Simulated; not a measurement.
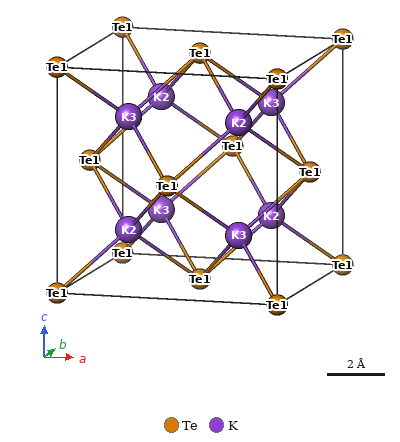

Fig. 1: The input geometry (ball-and-stick view of the cell 4 times as large as that of the calculation, set on its symmetry axes, seen slightly off an axis; atoms are numbered from 1 in the order of the input). An atom can appear more than once, as a periodic image. Near neighbours in the periodic cell (some may lie outside the picture): Te has 8 K at 3.54 Å; K has 4 Te at 3.54 Å.

Band-structure calculation of K₂Te (part 1 of 2)

System: K₂Te (Fm-3m, 3 atoms in the cell).
Method: Hartree-Fock, plane waves, PAW, no spin polarisation.

The structure was built on a prototype by a generator. The geometry comes from this level: r2SCAN. Figures and captions count atoms from 1; the log counts them from 0 in places.

What the program printed:
```
Warning: output.stress: scf.convergence.dr2_threshold = 1e-7 eV (the SCF's general default) is looser than the 3e-10 eV advised for a printed stress (1e-10 eV for each atom of the cell: 3). What an SCF threshold leaves in a stress goes as its square root, and in the free energy as the threshold itself, and one threshold admits the most on a small cell: of the crystals measured, under no hybrid functional and no lock of the moments, on runs that ended without the residual-converged pass, on stresses that held no estimate of that error, the worst erred by over 100 MPa in a component at 1e-7 eV an atom and by under 5 at 1e-10. Set scf.convergence.dr2_threshold to 3e-10 eV or tighter. The threshold is an SCF's pass mark: one that does not reach it within its budget of iterations ends unconverged, or closes short of it on a stop that the run arms, and scf.convergence.dr2_threshold's page says what that costs each kind of run
Warning: output.stress: scf.exx.energy_threshold = 1e-6 eV is looser than the 3e-8 eV advised for a stress under a hybrid functional (1e-8 eV for each atom of the cell: 3). Every SCF of the exchange loop can meet its threshold on dr2 while the loop round them stops early: no threshold on dr2 bounds what that leaves in the stress. Set scf.exx.energy_threshold to 3e-8 eV or tighter. The threshold is the loop's pass mark: a loop that does not reach it within its budget of cycles ends unconverged, and scf.exx.energy_threshold's page has the law
scf.n_extra_bands = 4 over 17 filled bands (N_el = 34.0): the run solves 21 bands
Engine: dft, aarch64-unknown-linux-gnu
Pseudopotentials: kind: paw
Pseudopotential: Te, paw, valence charge 16, recommended cutoff 420 eV (normal), Te.paw
Pseudopotential: K, paw, valence charge 9, recommended cutoff 420 eV (normal), K.paw
Functional definition: HF
  exchange = exact_x
  correlation = 0
davidson cushion auto → on  (no smearing: the cushion is to keep the highest requested band from converging to the state above it; pin scf.eigensolver.cushion to override)
Crystal: 3 atoms, lattice volume = 136.924 Å³
Basis set: ecut = 420 eV, 2685 PW (Γ)
Bands: 21, of which v1, the nominal top of the filled ones, is band 17 counted from 1 (16 counted from 0)
Symmetry: 48 space group operations
Space group: Fm-3m (ITA 225), of the structure as read, at distance tolerance 5.2e-5 Å
k-points: 8 of 64
Non-local potential: Te, projectors of the file, l = 0: 2, l = 1: 2, l = 2: 2, l = 3: 2
Non-local potential: K, projectors of the file, l = 0: 3, l = 1: 2, l = 2: 2
PAW form: soft (Blöchl's): semilocal exchange-correlation on the pseudo side does not see the compensation charge
PAW frozen core: Te, regenerated for the run's functional, and the local potential with it (the file was generated under x = pbe(κ = 0.804, μ = 0.2195149727645171), c = pbe(β = 0.06672455060314922))
PAW frozen core: K, regenerated for the run's functional, and the local potential with it (the file was generated under x = pbe(κ = 0.804, μ = 0.2195149727645171), c = pbe(β = 0.06672455060314922))
PAW one-centre angular grid: Te, 590 points (default); XC on 64 Gauss nodes
PAW one-centre angular grid: K, 110 points (default); XC on 64 Gauss nodes
Initial density: superposition of atomic densities (neutral atoms: chi_scale 0, normalization atom), corrected by the library's trained network
Initial wavefunctions: pseudopotential atomic-orbital guess
Functional: x = pbe(κ = 0.804, μ = 0.2195149727645171), c = none, warm-up for x = 0 pbe(κ = 0.804, μ = 0.2195149727645171) + 1 exact, c = none
SCF iter   1: F=—  HF=-9941.321916 eV  |F-HF|=—  |Δ(HF+E_count)|=         —  Δρ=3.95e-3  dr2=2.84e-2  ethr=1.77e-3  ⟨swp⟩=15.0  Hψ=876  notcnv=1
preconditioner: auto → none  [insulator: Δε(μ)=2.050 eV  Ē_g=13.299 eV  n_scr=14 (ndim 8)  ℏωp=14.2 eV  f_vac=0.195]
iter 2 solved again at ethr=5.67e-6 eV; its pass at ethr=8.37e-5 eV (dr2=1.93e-3 eV) is discarded
SCF iter   2: F=—  HF=-9941.310233 eV  |F-HF|=—  |Δ(HF+E_count)|=   1.17e-2  Δρ=1.03e-3  dr2=1.95e-3  ethr=5.67e-6  ⟨swp⟩=3.8  Hψ=987  notcnv=0  defer=3
SCF iter   3: F=-9941.309874 eV  HF=-9941.309859 eV  |F-HF|=1.51e-5  |Δ(HF+E_count)|=   3.74e-4  Δρ=3.58e-4  dr2=1.28e-4  ethr=5.67e-6  ⟨swp⟩=4.2  Hψ=501  notcnv=0  defer=2
SCF 1 stopped early in 3 iterations: F = -9941.309874 eV  dr2 = 1.28e-4
  greatest PAW one-centre occupation: 0.998 electrons in one spin orbital (limit 2), on the Te atom at site 0 (counted from 0), in its partial waves of l = 2
Initial density: handed on by an earlier stage of this run
Initial wavefunctions: those handed on with the density
Functional: x = 0 pbe(κ = 0.804, μ = 0.2195149727645171) + 1 exact, c = none
Frozen-core exchange: fock
SCF iter   1: F=—  HF=-9965.784929 eV  |F-HF|=—  |Δ(HF+E_count)|=         —  Δρ=5.87e-3  dr2=2.85e-2  ethr=3.76e-6  ⟨swp⟩=8.9  Hψ=963  notcnv=0
preconditioner: auto → none  [insulator: Δε(μ)=7.639 eV  Ē_g=11.389 eV  n_scr=14 (ndim 8)  ℏωp=7.8 eV  f_vac=0.191]
SCF iter   2: F=—  HF=-9965.768366 eV  |F-HF|=—  |Δ(HF+E_count)|=   1.66e-2  Δρ=2.48e-3  dr2=5.29e-2  ethr=3.76e-6  ⟨swp⟩=4.1  Hψ=601  notcnv=0
SCF iter   3: F=—  HF=-9965.929674 eV  |F-HF|=—  |Δ(HF+E_count)|=   1.61e-1  Δρ=1.79e-3  dr2=1.15e-2  ethr=3.76e-6  ⟨swp⟩=6.0  Hψ=743  notcnv=0
SCF iter   4: F=—  HF=-9965.948727 eV  |F-HF|=—  |Δ(HF+E_count)|=   1.91e-2  Δρ=7.95e-4  dr2=2.12e-3  ethr=3.76e-6  ⟨swp⟩=5.0  Hψ=621  notcnv=0
SCF iter   5: F=-9965.950948 eV  HF=-9965.950954 eV  |F-HF|=5.87e-6  |Δ(HF+E_count)|=   2.23e-3  Δρ=9.13e-5  dr2=5.11e-5  ethr=3.20e-6  ⟨swp⟩=4.6  Hψ=555  notcnv=0
SCF 2 stopped early in 5 iterations: F = -9965.950948 eV  dr2 = 5.11e-5
hybrid outer 1: dexx = +3.031e-1 eV, tail = 1.08e-2 eV
Frozen-core exchange: fock
SCF iter   1: F=—  HF=-9965.958094 eV  |F-HF|=—  |Δ(HF+E_count)|=         —  Δρ=4.32e-4  dr2=1.06e-4  ethr=1.59e-4  ⟨swp⟩=2.5  Hψ=380  notcnv=0
preconditioner: auto → none  [insulator: Δε(μ)=7.997 eV  Ē_g=11.406 eV  n_scr=14 (ndim 8)  ℏωp=7.8 eV  f_vac=0.216]
SCF iter   2: F=—  HF=-9965.958129 eV  |F-HF|=—  |Δ(HF+E_count)|=   3.52e-5  Δρ=2.19e-4  dr2=2.68e-5  ethr=2.38e-7  ⟨swp⟩=5.0  Hψ=598  notcnv=0
SCF iter   3: F=—  HF=-9965.958123 eV  |F-HF|=—  |Δ(HF+E_count)|=   6.14e-6  Δρ=3.63e-5  dr2=5.43e-6  ethr=7.16e-8  ⟨swp⟩=4.5  Hψ=526  notcnv=0  defer=3
SCF iter   4: F=—  HF=-9965.958123 eV  |F-HF|=—  |Δ(HF+E_count)|=   9.10e-8  Δρ=1.48e-5  dr2=8.12e-7  ethr=8.63e-9  ⟨swp⟩=4.9  Hψ=536  notcnv=0
SCF iter   5: F=—  HF=-9965.958123 eV  |F-HF|=—  |Δ(HF+E_count)|=   2.60e-7  Δρ=4.24e-6  dr2=8.68e-8  ethr=1.72e-9  ⟨swp⟩=5.2  Hψ=561  notcnv=0  defer=1
SCF iter   6: F=—  HF=-9965.958123 eV  |F-HF|=—  |Δ(HF+E_count)|=   3.96e-9  Δρ=1.76e-6  dr2=1.44e-8  ethr=1.48e-10  ⟨swp⟩=3.9  Hψ=421  notcnv=0  defer=20
SCF iter   7: F=-9965.958123 eV  HF=-9965.958123 eV  |F-HF|=1.58e-10  |Δ(HF+E_count)|=   3.92e-9  Δρ=2.23e-7  dr2=2.10e-10  ethr=2.94e-11  ⟨swp⟩=5.4  Hψ=517  notcnv=0  defer=6
SCF 3 converged in 7 iterations: F = -9965.958123 eV  dr2 = 2.10e-10
  Residual-converged pass: ⟨swp⟩=2.9  Hψ=351  notcnv=0  max |occ|·‖R‖ = 2.4e-6 eV (tolerance 2.4e-6 eV)  dr2=2.16e-10  dr2_onsite=4.77e-11  max |Δocc| = 0.0e0
hybrid outer 2: dexx = +1.439e-4 eV, tail = 2.24e-5 eV, Δε = 3.28e-2 eV (about 3.88e-3 eV left of the loop's levels)
Frozen-core exchange: fock
SCF iter   1: F=—  HF=-9965.958206 eV  |F-HF|=—  |Δ(HF+E_count)|=         —  Δρ=5.14e-5  dr2=8.93e-7  ethr=3.29e-7  ⟨swp⟩=3.0  Hψ=405  notcnv=0
preconditioner: auto → none  [insulator: Δε(μ)=7.989 eV  Ē_g=11.400 eV  n_scr=14 (ndim 8)  ℏωp=7.8 eV  f_vac=0.216]
SCF iter   2: F=—  HF=-9965.958206 eV  |F-HF|=—  |Δ(HF+E_count)|=   1.16e-7  Δρ=2.57e-5  dr2=2.42e-7  ethr=2.33e-9  ⟨swp⟩=4.4  Hψ=496  notcnv=0
SCF iter   3: F=—  HF=-9965.958206 eV  |F-HF|=—  |Δ(HF+E_count)|=   1.29e-7  Δρ=3.21e-6  dr2=2.70e-8  ethr=6.68e-10  ⟨swp⟩=4.4  Hψ=516  notcnv=0  defer=1
SCF iter   4: F=-9965.958206 eV  HF=-9965.958206 eV  |F-HF|=4.48e-9  |Δ(HF+E_count)|=   4.51e-9  Δρ=1.51e-6  dr2=6.49e-9  ethr=4.03e-11  ⟨swp⟩=4.4  Hψ=485  notcnv=0  defer=5
SCF 4 converged in 4 iterations: F = -9965.958206 eV  dr2 = 6.49e-9
  Residual-converged pass: ⟨swp⟩=2.6  Hψ=354  notcnv=0  max |occ|·‖R‖ = 2.4e-6 eV (tolerance 2.4e-6 eV)  dr2=6.46e-9  dr2_onsite=4.30e-10  max |Δocc| = 0.0e0
hybrid outer 3: dexx = +1.326e-6 eV, tail = 3.10e-7 eV, Δε = 2.54e-3 eV (about 3.96e-4 eV left of the loop's levels), ΔF = 1.16e-17 eV/Å (tail 2.20e-17)
Frozen-core exchange: fock
SCF iter   1: F=—  HF=-9965.958207 eV  |F-HF|=—  |Δ(HF+E_count)|=         —  Δρ=5.78e-6  dr2=1.40e-8  ethr=4.57e-9  ⟨swp⟩=3.2  Hψ=397  notcnv=0
SCF iter   2: F=-9965.958207 eV  HF=-9965.958207 eV  |F-HF|=2.58e-9  |Δ(HF+E_count)|=   6.12e-9  Δρ=2.84e-6  dr2=2.74e-9  ethr=3.87e-11  ⟨swp⟩=4.2  Hψ=456  notcnv=0  defer=4
SCF 5 converged in 2 iterations: F = -9965.958207 eV  dr2 = 2.74e-9
  Residual-converged pass: ⟨swp⟩=3.0  Hψ=380  notcnv=0  max |occ|·‖R‖ = 2.3e-6 eV (tolerance 2.4e-6 eV)  dr2=2.68e-9  dr2_onsite=2.60e-10  max |Δocc| = 0.0e0
```

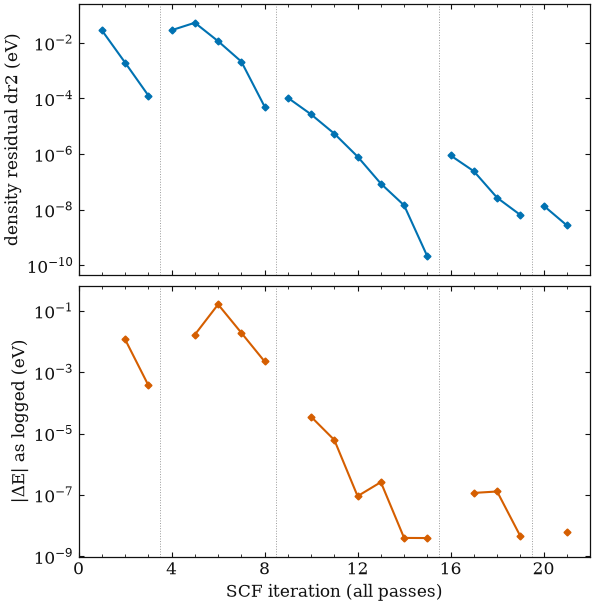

Fig. 2: Convergence of the self-consistent field: density residual dr2 and size of the energy change against the SCF iteration. The run starts with a semilocal functional; after that each stretch between dotted lines is one SCF of the hybrid functional between two exact rebuilds of the exchange operator by the outer loop. Early passes are stopped at a loose threshold. The 5 passes take 2 to 7 iterations each, 21 in all.

```
hybrid outer 4: dexx = +1.477e-8 eV, tail = 9.02e-9 eV, Δε = 3.36e-4 eV (about 8.38e-5 eV left of the loop's levels), ΔF = 8.10e-18 eV/Å (tail 1.46e-17)
the search or the solves at the SCF's close seem to have found levels that the self-consistency loop had missed (the run counts 1). By its estimate they hold under 1e-12 electrons; where the run keeps them, the occupations were computed again with them
NSCF: frozen V_eff on 7 k-points
hybrid SCF converged: 4 outer / 18 inner (+3 warm-up), last move |dexx| = 1.48e-8 eV, tail = 9.02e-9 eV
Stability not checked: this state was not tested for a lower state beside it, because the functional holds exact exchange (a hybrid, or Hartree-Fock), whose exchange loop this test does not read (fock_operator; see scf.lower_state_search)
Free energy (F): -9965.958207 eV
Frozen-core exchange: fock
Harris-Foulkes:  -9965.958207 eV  (|F-HF|=2.58e-9)
Internal energy: -9965.958207 eV  (E = F + TS)
E sigma→0 (E₀):  -9965.958207 eV
Fermi energy:    -0.107125 eV
--- Per-component energies (eV) ---
  E_band       = -821.419225
  E_kinetic    = 687.640125
  E_local      = -3091.275176  (includes V_loc(G=0)·N_el)
  E_nonlocal   = -294.512899
  E_hartree    = 1511.280871
  E_xc         = 0.000000
  E_vxc        = 0.000000  (∫ρ·V_xc dr)
  E_exx        = -429.499941  (= α·E_x^exact, valence–valence)
  E_paw        = -6099.975274  (= ΣΔE_a)
  E_vpaw       = -286.833510  (= ΣTr[D̂ρ^β])
  E_aug_tail   = -0.000211  (compensation charges beyond the density's cutoff)
  E_ewald      = -2248.297532
  E_core_change = -1.318171  (= ΣΔE_core)
  E_smearing   = -0.000000  (= −TS)
  E_closure    = -0.000002  (closes the sum)
  Σ components = -9965.958207   (vs F -9965.958207, Δ=0.00e0)
--- Forces (eV/Å), atoms counted from 1 ---
  atom   1  Te     0.00000000     0.00000000     0.00000000
  atom   2  K     -0.00000000    -0.00000000     0.00000000
  atom   3  K     -0.00000000    -0.00000000    -0.00000000
  max |Σ_I F_I| component: 2.78e-17 eV/Å
--- Stress (GPa, compression-positive) ---
        1.632884      -0.000000       0.000000
       -0.000000       1.632884      -0.000000
        0.000000       0.000000       1.632884
  P = ⅓ Tr σ = 1.6329 GPa (16.329 kbar)
--- Band table (eV; the first three rows and the last of 8) ---
  k-point 0: bands = ["-42.7251", "-42.7251", "-42.7251", "-42.7213", "-42.7213", "-39.4540", "-39.4253", "-17.6046", "-17.6046", "-17.6046", "-17.4962", "-17.4962", "-17.4962", "-11.7728", "-0.1415", "-0.1415", "-0.1415", "7.8819", "11.7165", "11.7165", "13.0113"]
  k-point 1: bands = ["-42.7251", "-42.7251", "-42.7251", "-42.7213", "-42.7213", "-39.4494", "-39.4292", "-17.6056", "-17.5915", "-17.5915", "-17.5333", "-17.5141", "-17.5141", "-11.6635", "-0.6406", "-0.1239", "-0.1239", "8.9520", "11.4089", "11.4089", "11.8862"]
  k-point 2: bands = ["-42.7252", "-42.7252", "-42.7251", "-42.7212", "-42.7212", "-39.4392", "-39.4390", "-17.6114", "-17.5648", "-17.5618", "-17.5618", "-17.5486", "-17.5486", "-11.5540", "-1.0355", "-0.1076", "-0.1076", "10.1370", "10.4584", "11.2295", "11.2295"]
  k-point 7: bands = ["-42.7252", "-42.7251", "-42.7251", "-42.7213", "-42.7211", "-39.4388", "-39.4388", "-17.7060", "-17.6546", "-17.5611", "-17.5611", "-17.4701", "-17.4688", "-11.4877", "-0.6510", "-0.6510", "-0.2155", "9.0280", "11.6425", "11.6425", "11.8068"]
```

Time and hardware: the run behind this (3 atoms in its input) needed 70 s of wall time on 2 threads of Arm Neoverse V1, with a peak memory of 1.4 GiB. Launch command: `dft run input.yaml --threads 2 --pin off --max-ram 2211MiB --backend cpu --events-out ev --progress --plain --runs-dir out`. The host was shared, so the time is rough. The program was a development build.
